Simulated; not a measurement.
```xyz
6
charge -1, multiplicity 1
O    -0.5390   -1.0925    0.2183
Al    0.8126   -0.3185   -0.7769
C     0.5143    1.4739   -0.1103
Si   -0.6828    0.5112    0.7084
H     1.6883   -1.2583   -1.7501
H    -1.7935    0.6842    1.7106
```

Describe the molecule in this file.

It has 6 atoms: 1 carbon, 2 hydrogen, 1 aluminium, 1 oxygen and 1 silicon (CH2AlOSi(-)). The point group is Cs. All atoms lie on one plane.

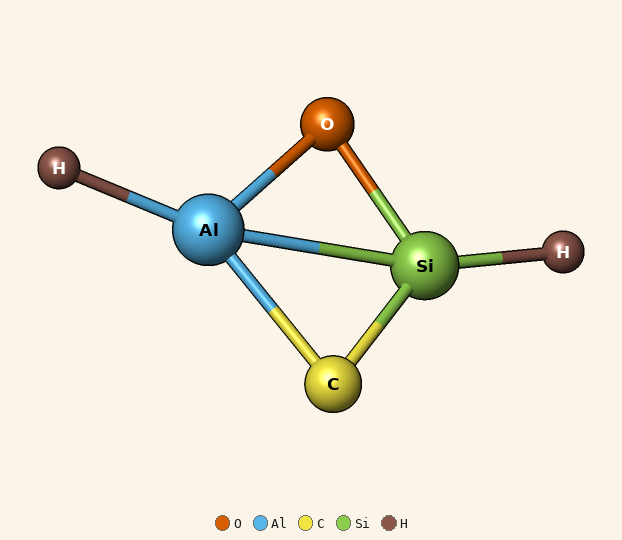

Source: calculation with the program.

The CCSD(T)/def2-TZVPPD run behind this (6 atoms in its input) took 62 s on 2 threads of Arm Neoverse V2. The host was shared, and the program was a development build.
